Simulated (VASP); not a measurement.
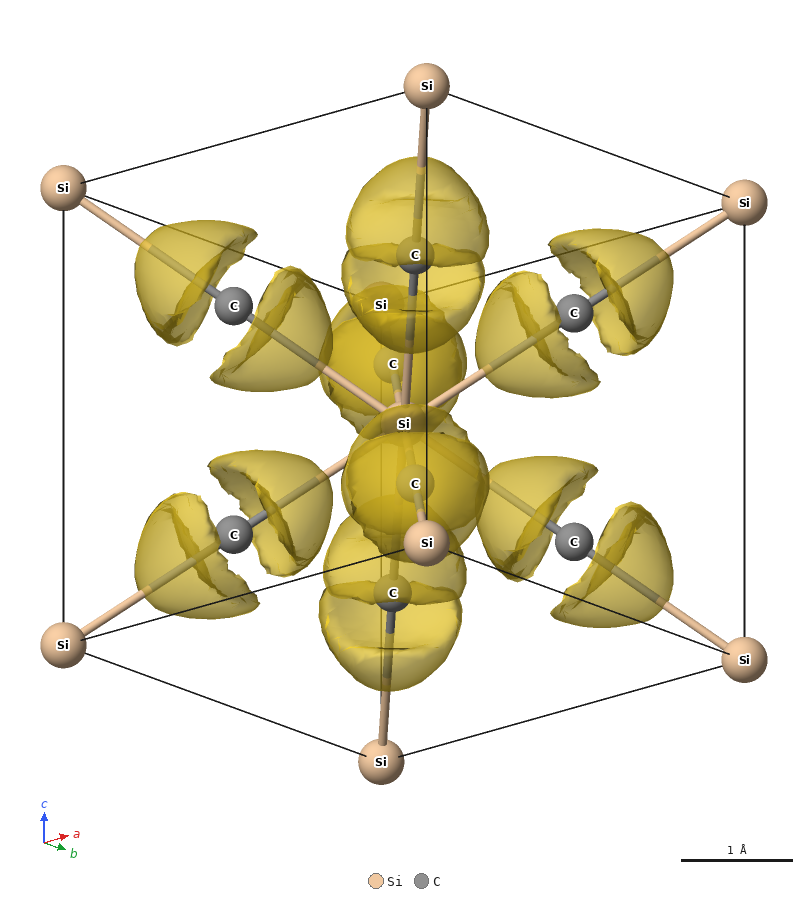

Figure 1: SiC₄. Isosurface of the ELF at 0.75 (yellow), seen at an oblique angle. Core shells and regions of very low density are left out. Sticks mark near contacts.

Space group Im-3m; a generated structure, not necessarily the stable one; computed pressure about 4 GPa in this cell.

Theory: Kohn-Sham DFT of a periodic cell, RPBE, VASP PAW PBE potentials, recommended (VASP).

Core electrons are frozen (PAW), and the valence fields are smoothed inside the atomic spheres.

```
Si C
1.0
     4.37644    0.00000    0.00000
     0.00000    4.37644    0.00000
     0.00000    0.00000    4.37644
Si C
2 8
Direct
  0.00000 0.00000 0.00000
  0.50000 0.50000 0.50000
  0.25000 0.25000 0.75000
  0.75000 0.75000 0.25000
  0.25000 0.75000 0.25000
  0.75000 0.25000 0.75000
  0.75000 0.25000 0.25000
  0.25000 0.75000 0.75000
  0.25000 0.25000 0.25000
  0.75000 0.75000 0.75000
```

Describe the localisation domains.

At this value the surface marks out 16 regions between bonded C–Si atoms (shared pairs), counted in one cell of 10 atoms. Regions shared between cells count once.

Values along some short contacts:
Si–C (1.90 Å): the ELF peaks at about 0.90 between the atoms.

Time and hardware: the VASP run behind this (5 atoms in its input) needed 17 s of wall time on one MPI rank of Intel Xeon 6975P-C (Granite Rapids). The command was `mpirun -np 1 vasp_std > vasp.out`. The host was shared with other jobs, which can slow a run.
